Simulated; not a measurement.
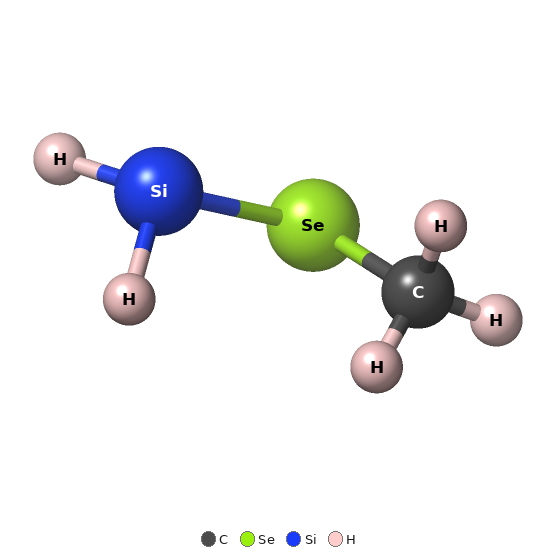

The picture shows the input geometry.

Input file:

```yaml
crystal:
  periodic: [false, false, false]
  atoms:
    - {symbol: C, position_ang: [-0.874320, 1.028319, -0.368650]}
    - {symbol: Se, position_ang: [0.772801, 0.837703, 0.669857]}
    - {symbol: Si, position_ang: [1.261810, -1.282783, 0.065763]}
    - {symbol: H, position_ang: [-1.580265, 0.246760, -0.095664]}
    - {symbol: H, position_ang: [-0.651100, 0.990636, -1.432413]}
    - {symbol: H, position_ang: [-1.287707, 2.002463, -0.114013]}
    - {symbol: H, position_ang: [2.378775, -1.714412, 0.952345]}
    - {symbol: H, position_ang: [0.072108, -2.165786, 0.266973]}
basis:
  gaussian: {orbitals: def2-SVP}
magnetization: {spin_polarized: true, initial_magnetization: 1}
hamiltonian: {xc: {name: revPBE}}
md: {timestep: 2 fs, n_steps: 20, ensemble: nvt_nose_hoover, temperature: 1500, initial_velocities: maxwell_boltzmann, seed: 340}
```

Command:

```sh
dft run in.yaml --threads 4 --pin off --events-out ev --progress --plain --max-ram 10444MiB
```

What the program printed (its end):

```
mean field -74325.62917172 eV, -2731.4164923399 hartree, gradient 2.5e-5 eV, S^2 0.753326; 2 other end points of the search recorded, 0 dependent functions left out
the calculation of the forces begins
reference -74325.62921468 eV, -2731.4164939184 hartree; 30, 29 occupied and 59, 60 virtual orbitals, 990 factors
md step    20: t =    40.00 fs  T =   620.0 K  F+E_penalty+E_count = -74325.62917172 eV  E_kin = 0.480812 eV  conserved = -74325.18893125 eV  (46 SCF iters)
Total energy: -74325.62921468 eV, -2731.4164939184 hartree
Atom 0 at    -1.023857     1.207109    -0.302983 Å, force    -0.019638     1.073061     0.424641 eV/Å
Atom 1 at     0.754894     0.867321     0.644433 Å, force     0.165523    -0.409560    -0.028893 eV/Å
Atom 2 at     1.420319    -1.454172     0.104955 Å, force    -1.422093     0.093765     0.975505 eV/Å
Atom 3 at    -1.756899     0.462839     0.060366 Å, force     0.043695    -0.159253    -0.329761 eV/Å
Atom 4 at    -0.849283     1.207877    -1.411514 Å, force    -0.263148    -0.123524     0.545271 eV/Å
Atom 5 at    -1.437541     2.254385     0.032650 Å, force     0.995526    -1.456640    -0.440229 eV/Å
Atom 6 at     1.805599    -2.501770     1.428414 Å, force    -0.545013     1.358545    -1.387775 eV/Å
Atom 7 at    -0.061670    -1.739252    -0.415272 Å, force     1.045148    -0.376393     0.241241 eV/Å
Dipole moment:    -0.233561     0.026116    -0.140385 e Å
```

Self-consistency was reached.

Run time: the run behind this (8 atoms in its input) took 28 s on 4 threads of Arm Neoverse V1. The host was shared, and the program was a development build.
